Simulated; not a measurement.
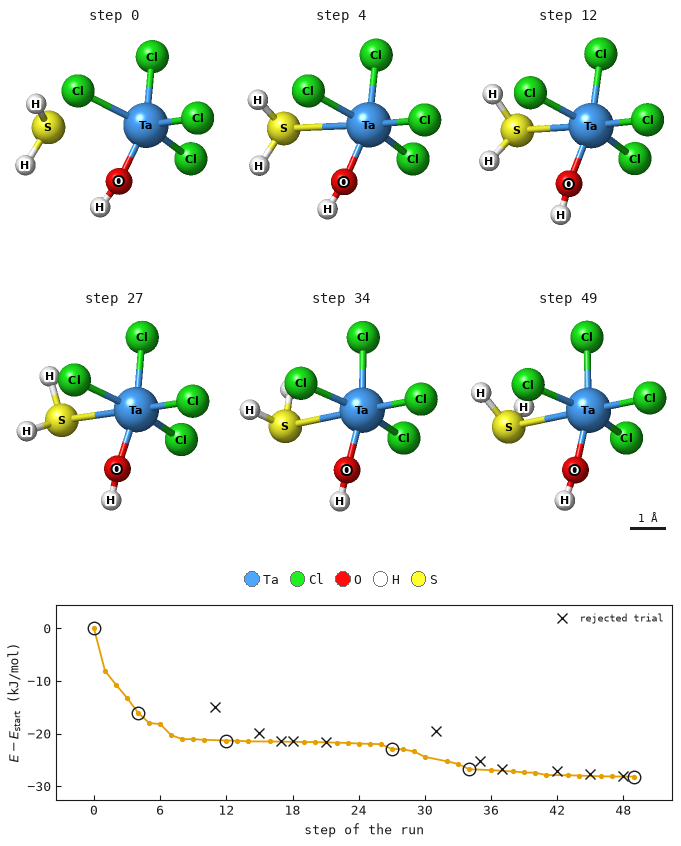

Frames of a relaxation of TaH3SOCl4, marked on the history of the run. Style: ball-and-stick. Shown at a tilt.

The run was meant to prepare an end point of a later path (reaction) calculation, from a guessed geometry; whether the relaxed structure still is that end point isn't judged here.

The calculation used an electronic-structure code, RHF/def2-SVP.

The input:
```yaml
crystal:
  periodic: [false, false, false]
  atoms:
    - { symbol: Ta, position_ang: [-0.327301, 0.279877, 0.130178] }
    - { symbol: Cl, position_ang: [2.112376, 0.444601, 0.166699] }
    - { symbol: Cl, position_ang: [-0.194829, 0.425804, 2.468261] }
    - { symbol: O, position_ang: [-0.149056, -0.650788, -1.450916] }
    - { symbol: H, position_ang: [-0.010851, -1.381324, -2.033079] }
    - { symbol: Cl, position_ang: [-0.900232, 2.379006, -0.531443] }
    - { symbol: Cl, position_ang: [-2.436367, -0.698941, 0.436285] }
    - { symbol: S, position_ang: [1.185649, -2.926735, 1.173485] }
    - { symbol: H, position_ang: [1.476574, -3.535961, 0.017507] }
    - { symbol: H, position_ang: [2.170436, -1.98234, 1.039323] }
basis:
  gaussian: { orbitals: def2-SVP }
hamiltonian:
  xc: hf
relax:
  f_tol: 0.03
  max_steps: 50
```

Launched with:
```bash
dft run input.yaml --threads 4 --pin off --max-ram 5120MiB --backend cpu --events-out ev --progress --plain --runs-dir out
```

What happens along the run?

The relaxation stopped without meeting its thresholds, so the last structure isn't shown to be converged. It used up its limit of 50 steps. Over 38 accepted moves (49 points after the start) the energy falls by 28.2 kJ/mol. Largest force component: 0.87 eV/Å at the start, 0.055 eV/Å at the end. The line search rejected the trial steps at points 11, 15, 17, 18, 21, 31, 35, 37 and more of the run, counted from 0. The forces were under the threshold at step 19 (counted from 0), but the run went on from there. The largest move after the best rigid fit is that of H10, 2.04 Å. Largest moves by element: H 2.04 Å, S 0.76 Å, Cl 0.60 Å, Ta 0.34 Å, O 0.25 Å. Among the contacts that change: Ta1–S8 3.696 → 2.993 Å, Ta1–Cl2 2.446 → 2.372 Å, S8–H10 1.371 → 1.336 Å, Ta1–Cl3 2.346 → 2.381 Å. New bonds form, among them: Ta1–S8 (3.70 → 2.99 Å). Among the angles between lasting bonds that change: Cl3–Ta1–O4 151.7° → 163.0°, Cl3–Ta1–Cl6 104.3° → 97.9°, Ta1–O4–H5 159.0° → 164.8°. The run took 2 min on 4 threads of Arm Neoverse V1 (shared host), peak memory 0.51 GiB. From step 0 to 4: H10 moves most (0.37 Å), energy −16.0 kJ/mol. From step 4 to 12: H9 moves most (0.39 Å), energy −5.28 kJ/mol. From step 12 to 27: H atoms move most (0.55 Å), energy −1.61 kJ/mol. From step 27 to 34: H10 moves most (0.67 Å), energy −3.83 kJ/mol. From step 34 to 49: H9 moves most (0.52 Å), energy −1.42 kJ/mol.

```
step  E − E(0), kJ/mol  largest force component, eV/Å      note
   0              0.00                         0.8679          
   1             -8.08                         0.5429          
   2            -10.69                         0.6963          
   3            -13.20                         0.2625          
   4            -16.02                         0.1937          
   5            -17.98                         0.4469          
   6            -18.16                         0.6273          
   7            -20.29                         0.2005          
   8            -21.02                         0.1619          
   9            -21.05                         0.1508          
  10            -21.16                         0.1062          
  12            -21.30                         0.0848          
  14            -21.47                         0.0335          
  16            -21.48                         0.1104          
  18            -21.41                         0.0909  rejected
  20            -21.60                         0.1098          
  22            -21.69                         0.0744          
  24            -21.87                         0.0883          
  26            -21.99                         0.2601          
  28            -22.97                         0.4664          
  31            -19.49                         1.1430  rejected
  33            -25.74                         0.2501          
  35            -25.25                         0.7941  rejected
  37            -26.68                         0.3119  rejected
  39            -27.38                         0.0945          
  41            -27.86                         0.0337          
  43            -27.90                         0.0201          
  45            -27.75                         0.3000  rejected
  47            -28.13                         0.0670          
  49            -28.16                         0.0554
```

Limits of the set-up: the start holds two separate molecules, 2.6 Å apart at their closest, whose relative position is a soft coordinate and is computed without a dispersion correction; Hartree-Fock leaves out electron correlation.
